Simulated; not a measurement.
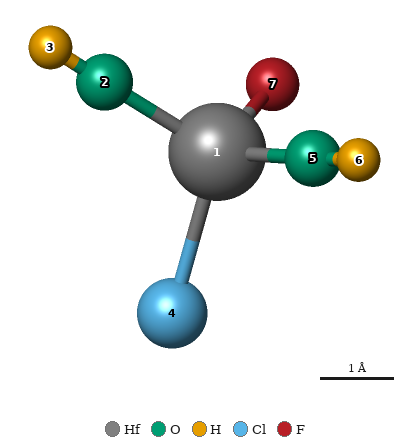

**Figure 1.** The input geometry (ball-and-stick view, seen at a tilt; atoms are numbered from 1 in the order of the input). Sticks mark near contacts. Bond lengths as drawn: Cl–Hf 2.40 Å, F–Hf 1.92 Å, Hf–O 1.92 Å and H–O 0.94 Å.

HfH₂ClO₂F: molecular dynamics (part 1 of 4)

- system: HfH₂ClO₂F
- method: RHF/def2-SVP

It belongs to a series of runs on one base structure; here: dynamics from the start. Figures and captions count atoms from 1; the log counts them from 0 in places.

Input
```yaml
crystal:
  periodic: [false, false, false]
  atoms:
    - { symbol: Hf, position_ang: [-0.143422, -0.119163, -0.03303] }
    - { symbol: O, position_ang: [-0.303523, -0.160135, 1.875935] }
    - { symbol: H, position_ang: [-0.406141, -0.152688, 2.809457] }
    - { symbol: Cl, position_ang: [2.16391, 0.136966, -0.654624] }
    - { symbol: O, position_ang: [-1.18136, 1.310061, -0.775641] }
    - { symbol: H, position_ang: [-1.70283, 2.017493, -1.106756] }
    - { symbol: F, position_ang: [-0.800134, -1.782134, -0.737742] }
basis:
  gaussian: { orbitals: def2-SVP }
hamiltonian:
  xc: hf
md:
  timestep: 1.0
  n_steps: 150
  ensemble: nve
  temperature: 300.0
  initial_velocities: maxwell_boltzmann
  seed: 431165
  masses: [{ species: H, mass: 2.014 }]
```

Run as:
```bash
dft run input.yaml --threads 1 --pin off --max-ram 2048MiB --backend cpu --events-out ev --progress --plain --runs-dir out
```

The program's output
```
Engine: dft, x86_64-unknown-linux-gnu
Functional definition: HF
  exchange = exact_x
  correlation = 0
1037 factors; integrals over basis functions are off by at most 2.9e-4 eV
mean field evaluation 1: about -20600.0959 eV, gradient 5.9e1 eV
mean field evaluation 2: about -20600.1823 eV, gradient 5.9e1 eV
mean field evaluation 4: about -20606.4111 eV, gradient 2.2e0 eV
mean field evaluation 8: about -20606.4592 eV, gradient 1.2e-1 eV
mean field -20606.45929800 eV, -757.2734116419 hartree, gradient 2.5e-5 eV, S^2 0.000000; 0 other end points of the search recorded, 0 dependent functions left out
the calculation of the forces begins
reference -20606.45929800 eV, -757.2734116419 hartree; 28, 28 occupied and 74, 74 virtual orbitals, 1037 factors
md step     0: t =     0.00 fs  T =   300.0 K  F+E_penalty+E_count = -20606.45929800 eV  E_kin = 0.193890 eV  conserved = -20606.26540801 eV  (39 SCF iters)
these checks for a lower state are left out or cut short: starts, cluster_reference, orbital_swaps, neighbouring_geometries, increment
1037 factors; integrals over basis functions are off by at most 3.0e-4 eV
mean field evaluation 16: about -20606.2700 eV, gradient 2.7e-2 eV
mean field -20606.45693679 eV, -757.2733248690 hartree, gradient 1.2e-5 eV, S^2 0.000000; 0 other end points of the search recorded, 0 dependent functions left out
the calculation of the forces begins
reference -20606.45693679 eV, -757.2733248690 hartree; 28, 28 occupied and 74, 74 virtual orbitals, 1037 factors
md step     1: t =     1.00 fs  T =   296.5 K  F+E_penalty+E_count = -20606.45693679 eV  E_kin = 0.191611 eV  conserved = -20606.26532570 eV  (37 SCF iters)
[... from here on the SCF iterations and repeated set-up lines of each step are left out, up to the last step ...]
md step     2: t =     2.00 fs  T =   287.9 K  F+E_penalty+E_count = -20606.45121347 eV  E_kin = 0.186047 eV  conserved = -20606.26516600 eV  (37 SCF iters)
md step     3: t =     3.00 fs  T =   277.6 K  F+E_penalty+E_count = -20606.44452683 eV  E_kin = 0.179395 eV  conserved = -20606.26513192 eV  (37 SCF iters)
md step     4: t =     4.00 fs  T =   266.5 K  F+E_penalty+E_count = -20606.43748693 eV  E_kin = 0.172244 eV  conserved = -20606.26524253 eV  (37 SCF iters)
md step     5: t =     5.00 fs  T =   252.7 K  F+E_penalty+E_count = -20606.42860278 eV  E_kin = 0.163290 eV  conserved = -20606.26531284 eV  (37 SCF iters)
md step     6: t =     6.00 fs  T =   234.7 K  F+E_penalty+E_count = -20606.41689442 eV  E_kin = 0.151670 eV  conserved = -20606.26522396 eV  (37 SCF iters)
md step     7: t =     7.00 fs  T =   214.4 K  F+E_penalty+E_count = -20606.40365557 eV  E_kin = 0.138598 eV  conserved = -20606.26505790 eV  (37 SCF iters)
md step     8: t =     8.00 fs  T =   195.5 K  F+E_penalty+E_count = -20606.39130269 eV  E_kin = 0.126327 eV  conserved = -20606.26497549 eV  (37 SCF iters)
md step     9: t =     9.00 fs  T =   179.4 K  F+E_penalty+E_count = -20606.38100456 eV  E_kin = 0.115965 eV  conserved = -20606.26503951 eV  (37 SCF iters)
md step    10: t =    10.00 fs  T =   165.0 K  F+E_penalty+E_count = -20606.37177583 eV  E_kin = 0.106629 eV  conserved = -20606.26514658 eV  (37 SCF iters)
md step    11: t =    11.00 fs  T =   150.0 K  F+E_penalty+E_count = -20606.36205323 eV  E_kin = 0.096920 eV  conserved = -20606.26513309 eV  (37 SCF iters)
md step    12: t =    12.00 fs  T =   134.8 K  F+E_penalty+E_count = -20606.35209134 eV  E_kin = 0.087108 eV  conserved = -20606.26498384 eV  (37 SCF iters)
md step    13: t =    13.00 fs  T =   122.6 K  F+E_penalty+E_count = -20606.34410625 eV  E_kin = 0.079222 eV  conserved = -20606.26488449 eV  (37 SCF iters)
md step    14: t =    14.00 fs  T =   115.4 K  F+E_penalty+E_count = -20606.33957863 eV  E_kin = 0.074609 eV  conserved = -20606.26496916 eV  (37 SCF iters)
md step    15: t =    15.00 fs  T =   111.7 K  F+E_penalty+E_count = -20606.33733063 eV  E_kin = 0.072207 eV  conserved = -20606.26512340 eV  (37 SCF iters)
md step    16: t =    16.00 fs  T =   108.2 K  F+E_penalty+E_count = -20606.33512018 eV  E_kin = 0.069960 eV  conserved = -20606.26515999 eV  (37 SCF iters)
md step    17: t =    17.00 fs  T =   104.1 K  F+E_penalty+E_count = -20606.33235573 eV  E_kin = 0.067292 eV  conserved = -20606.26506391 eV  (37 SCF iters)
md step    18: t =    18.00 fs  T =   101.2 K  F+E_penalty+E_count = -20606.33039059 eV  E_kin = 0.065415 eV  conserved = -20606.26497609 eV  (37 SCF iters)
md step    19: t =    19.00 fs  T =   101.3 K  F+E_penalty+E_count = -20606.33046992 eV  E_kin = 0.065453 eV  conserved = -20606.26501738 eV  (37 SCF iters)
md step    20: t =    20.00 fs  T =   103.3 K  F+E_penalty+E_count = -20606.33192599 eV  E_kin = 0.066765 eV  conserved = -20606.26516134 eV  (37 SCF iters)
md step    21: t =    21.00 fs  T =   104.2 K  F+E_penalty+E_count = -20606.33259975 eV  E_kin = 0.067347 eV  conserved = -20606.26525306 eV  (42 SCF iters)
md step    22: t =    22.00 fs  T =   102.1 K  F+E_penalty+E_count = -20606.33114738 eV  E_kin = 0.065965 eV  conserved = -20606.26518261 eV  (37 SCF iters)
md step    23: t =    23.00 fs  T =    98.3 K  F+E_penalty+E_count = -20606.32859758 eV  E_kin = 0.063551 eV  conserved = -20606.26504630 eV  (37 SCF iters)
md step    24: t =    24.00 fs  T =    95.7 K  F+E_penalty+E_count = -20606.32691313 eV  E_kin = 0.061876 eV  conserved = -20606.26503709 eV  (37 SCF iters)
md step    25: t =    25.00 fs  T =    94.5 K  F+E_penalty+E_count = -20606.32623372 eV  E_kin = 0.061067 eV  conserved = -20606.26516718 eV  (37 SCF iters)
md step    26: t =    26.00 fs  T =    92.0 K  F+E_penalty+E_count = -20606.32468770 eV  E_kin = 0.059431 eV  conserved = -20606.26525670 eV  (38 SCF iters)
md step    27: t =    27.00 fs  T =    86.3 K  F+E_penalty+E_count = -20606.32095859 eV  E_kin = 0.055766 eV  conserved = -20606.26519275 eV  (38 SCF iters)
md step    28: t =    28.00 fs  T =    78.8 K  F+E_penalty+E_count = -20606.31597656 eV  E_kin = 0.050924 eV  conserved = -20606.26505272 eV  (38 SCF iters)
md step    29: t =    29.00 fs  T =    72.5 K  F+E_penalty+E_count = -20606.31182974 eV  E_kin = 0.046844 eV  conserved = -20606.26498613 eV  (38 SCF iters)
md step    30: t =    30.00 fs  T =    68.8 K  F+E_penalty+E_count = -20606.30952895 eV  E_kin = 0.044477 eV  conserved = -20606.26505198 eV  (38 SCF iters)
md step    31: t =    31.00 fs  T =    66.5 K  F+E_penalty+E_count = -20606.30811844 eV  E_kin = 0.042960 eV  conserved = -20606.26515802 eV  (38 SCF iters)
md step    32: t =    32.00 fs  T =    63.3 K  F+E_penalty+E_count = -20606.30607761 eV  E_kin = 0.040927 eV  conserved = -20606.26515055 eV  (38 SCF iters)
md step    33: t =    33.00 fs  T =    59.7 K  F+E_penalty+E_count = -20606.30356773 eV  E_kin = 0.038561 eV  conserved = -20606.26500712 eV  (38 SCF iters)
md step    34: t =    34.00 fs  T =    58.5 K  F+E_penalty+E_count = -20606.30270430 eV  E_kin = 0.037810 eV  conserved = -20606.26489466 eV  (38 SCF iters)
md step    35: t =    35.00 fs  T =    62.2 K  F+E_penalty+E_count = -20606.30513760 eV  E_kin = 0.040189 eV  conserved = -20606.26494896 eV  (38 SCF iters)
md step    36: t =    36.00 fs  T =    69.7 K  F+E_penalty+E_count = -20606.31011831 eV  E_kin = 0.045040 eV  conserved = -20606.26507814 eV  (38 SCF iters)
md step    37: t =    37.00 fs  T =    78.4 K  F+E_penalty+E_count = -20606.31578093 eV  E_kin = 0.050674 eV  conserved = -20606.26510714 eV  (38 SCF iters)
md step    38: t =    38.00 fs  T =    87.7 K  F+E_penalty+E_count = -20606.32167596 eV  E_kin = 0.056664 eV  conserved = -20606.26501179 eV  (38 SCF iters)
md step    39: t =    39.00 fs  T =    99.4 K  F+E_penalty+E_count = -20606.32917635 eV  E_kin = 0.064256 eV  conserved = -20606.26492029 eV  (37 SCF iters)
md step    40: t =    40.00 fs  T =   115.5 K  F+E_penalty+E_count = -20606.33959931 eV  E_kin = 0.074646 eV  conserved = -20606.26495315 eV  (37 SCF iters)
md step    41: t =    41.00 fs  T =   135.1 K  F+E_penalty+E_count = -20606.35239491 eV  E_kin = 0.087295 eV  conserved = -20606.26509995 eV  (37 SCF iters)
md step    42: t =    42.00 fs  T =   154.9 K  F+E_penalty+E_count = -20606.36533704 eV  E_kin = 0.100116 eV  conserved = -20606.26522065 eV  (37 SCF iters)
md step    43: t =    43.00 fs  T =   172.4 K  F+E_penalty+E_count = -20606.37663099 eV  E_kin = 0.111436 eV  conserved = -20606.26519523 eV  (37 SCF iters)
md step    44: t =    44.00 fs  T =   188.1 K  F+E_penalty+E_count = -20606.38664117 eV  E_kin = 0.121551 eV  conserved = -20606.26509042 eV  (41 SCF iters)
md step    45: t =    45.00 fs  T =   203.9 K  F+E_penalty+E_count = -20606.39687898 eV  E_kin = 0.131787 eV  conserved = -20606.26509149 eV  (37 SCF iters)
md step    46: t =    46.00 fs  T =   219.9 K  F+E_penalty+E_count = -20606.40735111 eV  E_kin = 0.142117 eV  conserved = -20606.26523425 eV  (37 SCF iters)
md step    47: t =    47.00 fs  T =   233.1 K  F+E_penalty+E_count = -20606.41603038 eV  E_kin = 0.150677 eV  conserved = -20606.26535324 eV  (37 SCF iters)
md step    48: t =    48.00 fs  T =   241.2 K  F+E_penalty+E_count = -20606.42118725 eV  E_kin = 0.155865 eV  conserved = -20606.26532272 eV  (37 SCF iters)
md step    49: t =    49.00 fs  T =   244.5 K  F+E_penalty+E_count = -20606.42323523 eV  E_kin = 0.158033 eV  conserved = -20606.26520243 eV  (37 SCF iters)
md step    50: t =    50.00 fs  T =   245.7 K  F+E_penalty+E_count = -20606.42390138 eV  E_kin = 0.158764 eV  conserved = -20606.26513762 eV  (37 SCF iters)
md step    51: t =    51.00 fs  T =   245.8 K  F+E_penalty+E_count = -20606.42407589 eV  E_kin = 0.158879 eV  conserved = -20606.26519713 eV  (37 SCF iters)
md step    52: t =    52.00 fs  T =   243.7 K  F+E_penalty+E_count = -20606.42280432 eV  E_kin = 0.157502 eV  conserved = -20606.26530222 eV  (37 SCF iters)
md step    53: t =    53.00 fs  T =   237.1 K  F+E_penalty+E_count = -20606.41851965 eV  E_kin = 0.153219 eV  conserved = -20606.26530049 eV  (37 SCF iters)
md step    54: t =    54.00 fs  T =   226.1 K  F+E_penalty+E_count = -20606.41129960 eV  E_kin = 0.146146 eV  conserved = -20606.26515340 eV  (37 SCF iters)
md step    55: t =    55.00 fs  T =   214.1 K  F+E_penalty+E_count = -20606.40336587 eV  E_kin = 0.138347 eV  conserved = -20606.26501883 eV  (37 SCF iters)
md step    56: t =    56.00 fs  T =   203.8 K  F+E_penalty+E_count = -20606.39677715 eV  E_kin = 0.131732 eV  conserved = -20606.26504542 eV  (37 SCF iters)
md step    57: t =    57.00 fs  T =   195.2 K  F+E_penalty+E_count = -20606.39129202 eV  E_kin = 0.126136 eV  conserved = -20606.26515605 eV  (37 SCF iters)
md step    58: t =    58.00 fs  T =   186.0 K  F+E_penalty+E_count = -20606.38541116 eV  E_kin = 0.120238 eV  conserved = -20606.26517328 eV  (37 SCF iters)
md step    59: t =    59.00 fs  T =   176.1 K  F+E_penalty+E_count = -20606.37890568 eV  E_kin = 0.113842 eV  conserved = -20606.26506373 eV  (37 SCF iters)
md step    60: t =    60.00 fs  T =   167.7 K  F+E_penalty+E_count = -20606.37335281 eV  E_kin = 0.108402 eV  conserved = -20606.26495122 eV  (37 SCF iters)
md step    61: t =    61.00 fs  T =   163.1 K  F+E_penalty+E_count = -20606.37034321 eV  E_kin = 0.105385 eV  conserved = -20606.26495843 eV  (37 SCF iters)
md step    62: t =    62.00 fs  T =   161.8 K  F+E_penalty+E_count = -20606.36966527 eV  E_kin = 0.104586 eV  conserved = -20606.26507945 eV  (37 SCF iters)
md step    63: t =    63.00 fs  T =   161.3 K  F+E_penalty+E_count = -20606.36944113 eV  E_kin = 0.104263 eV  conserved = -20606.26517825 eV  (37 SCF iters)
md step    64: t =    64.00 fs  T =   159.5 K  F+E_penalty+E_count = -20606.36818866 eV  E_kin = 0.103055 eV  conserved = -20606.26513374 eV  (37 SCF iters)
md step    65: t =    65.00 fs  T =   157.1 K  F+E_penalty+E_count = -20606.36656107 eV  E_kin = 0.101551 eV  conserved = -20606.26501025 eV  (37 SCF iters)
md step    66: t =    66.00 fs  T =   156.8 K  F+E_penalty+E_count = -20606.36636115 eV  E_kin = 0.101367 eV  conserved = -20606.26499374 eV  (37 SCF iters)
md step    67: t =    67.00 fs  T =   159.0 K  F+E_penalty+E_count = -20606.36787058 eV  E_kin = 0.102747 eV  conserved = -20606.26512374 eV  (41 SCF iters)
md step    68: t =    68.00 fs  T =   160.9 K  F+E_penalty+E_count = -20606.36925754 eV  E_kin = 0.104019 eV  conserved = -20606.26523845 eV  (37 SCF iters)
md step    69: t =    69.00 fs  T =   160.4 K  F+E_penalty+E_count = -20606.36885124 eV  E_kin = 0.103639 eV  conserved = -20606.26521248 eV  (37 SCF iters)
md step    70: t =    70.00 fs  T =   157.6 K  F+E_penalty+E_count = -20606.36698890 eV  E_kin = 0.101887 eV  conserved = -20606.26510161 eV  (37 SCF iters)
md step    71: t =    71.00 fs  T =   155.1 K  F+E_penalty+E_count = -20606.36525604 eV  E_kin = 0.100210 eV  conserved = -20606.26504594 eV  (37 SCF iters)
md step    72: t =    72.00 fs  T =   153.6 K  F+E_penalty+E_count = -20606.36441370 eV  E_kin = 0.099300 eV  conserved = -20606.26511361 eV  (37 SCF iters)
md step    73: t =    73.00 fs  T =   151.9 K  F+E_penalty+E_count = -20606.36339161 eV  E_kin = 0.098161 eV  conserved = -20606.26523109 eV  (37 SCF iters)
md step    74: t =    74.00 fs  T =   147.3 K  F+E_penalty+E_count = -20606.36042539 eV  E_kin = 0.095174 eV  conserved = -20606.26525169 eV  (37 SCF iters)
md step    75: t =    75.00 fs  T =   139.4 K  F+E_penalty+E_count = -20606.35522249 eV  E_kin = 0.090090 eV  conserved = -20606.26513296 eV  (37 SCF iters)
md step    76: t =    76.00 fs  T =   130.7 K  F+E_penalty+E_count = -20606.34952307 eV  E_kin = 0.084503 eV  conserved = -20606.26502026 eV  (37 SCF iters)
md step    77: t =    77.00 fs  T =   123.7 K  F+E_penalty+E_count = -20606.34498313 eV  E_kin = 0.079925 eV  conserved = -20606.26505803 eV  (37 SCF iters)
md step    78: t =    78.00 fs  T =   117.5 K  F+E_penalty+E_count = -20606.34111602 eV  E_kin = 0.075937 eV  conserved = -20606.26517860 eV  (37 SCF iters)
md step    79: t =    79.00 fs  T =   109.9 K  F+E_penalty+E_count = -20606.33622856 eV  E_kin = 0.071019 eV  conserved = -20606.26520949 eV  (38 SCF iters)
md step    80: t =    80.00 fs  T =   100.2 K  F+E_penalty+E_count = -20606.32989707 eV  E_kin = 0.064788 eV  conserved = -20606.26510867 eV  (38 SCF iters)
md step    81: t =    81.00 fs  T =    90.7 K  F+E_penalty+E_count = -20606.32363357 eV  E_kin = 0.058645 eV  conserved = -20606.26498847 eV  (38 SCF iters)
md step    82: t =    82.00 fs  T =    84.0 K  F+E_penalty+E_count = -20606.31924866 eV  E_kin = 0.054279 eV  conserved = -20606.26497012 eV  (38 SCF iters)
md step    83: t =    83.00 fs  T =    80.4 K  F+E_penalty+E_count = -20606.31702366 eV  E_kin = 0.051963 eV  conserved = -20606.26506020 eV  (38 SCF iters)
md step    84: t =    84.00 fs  T =    78.1 K  F+E_penalty+E_count = -20606.31562291 eV  E_kin = 0.050483 eV  conserved = -20606.26513975 eV  (38 SCF iters)
md step    85: t =    85.00 fs  T =    75.5 K  F+E_penalty+E_count = -20606.31388616 eV  E_kin = 0.048797 eV  conserved = -20606.26508909 eV  (38 SCF iters)
md step    86: t =    86.00 fs  T =    73.7 K  F+E_penalty+E_count = -20606.31255486 eV  E_kin = 0.047601 eV  conserved = -20606.26495398 eV  (38 SCF iters)
md step    87: t =    87.00 fs  T =    75.3 K  F+E_penalty+E_count = -20606.31356567 eV  E_kin = 0.048654 eV  conserved = -20606.26491200 eV  (38 SCF iters)
md step    88: t =    88.00 fs  T =    81.2 K  F+E_penalty+E_count = -20606.31751866 eV  E_kin = 0.052497 eV  conserved = -20606.26502209 eV  (38 SCF iters)
md step    89: t =    89.00 fs  T =    89.3 K  F+E_penalty+E_count = -20606.32284320 eV  E_kin = 0.057704 eV  conserved = -20606.26513938 eV  (41 SCF iters)
md step    90: t =    90.00 fs  T =    97.0 K  F+E_penalty+E_count = -20606.32784348 eV  E_kin = 0.062713 eV  conserved = -20606.26513096 eV  (38 SCF iters)
md step    91: t =    91.00 fs  T =   104.6 K  F+E_penalty+E_count = -20606.33264085 eV  E_kin = 0.067604 eV  conserved = -20606.26503720 eV  (38 SCF iters)
md step    92: t =    92.00 fs  T =   113.9 K  F+E_penalty+E_count = -20606.33862390 eV  E_kin = 0.073631 eV  conserved = -20606.26499286 eV  (37 SCF iters)
md step    93: t =    93.00 fs  T =   125.9 K  F+E_penalty+E_count = -20606.34643835 eV  E_kin = 0.081366 eV  conserved = -20606.26507198 eV  (37 SCF iters)
md step    94: t =    94.00 fs  T =   138.7 K  F+E_penalty+E_count = -20606.35486587 eV  E_kin = 0.089654 eV  conserved = -20606.26521189 eV  (37 SCF iters)
md step    95: t =    95.00 fs  T =   149.3 K  F+E_penalty+E_count = -20606.36178885 eV  E_kin = 0.096520 eV  conserved = -20606.26526840 eV  (37 SCF iters)
```

The run behind this (7 atoms in its input) took 3.9 min on one thread of Intel Xeon 6975P-C (Granite Rapids), with a peak memory of 0.21 GiB. The host was shared with other jobs. The program was a development build.
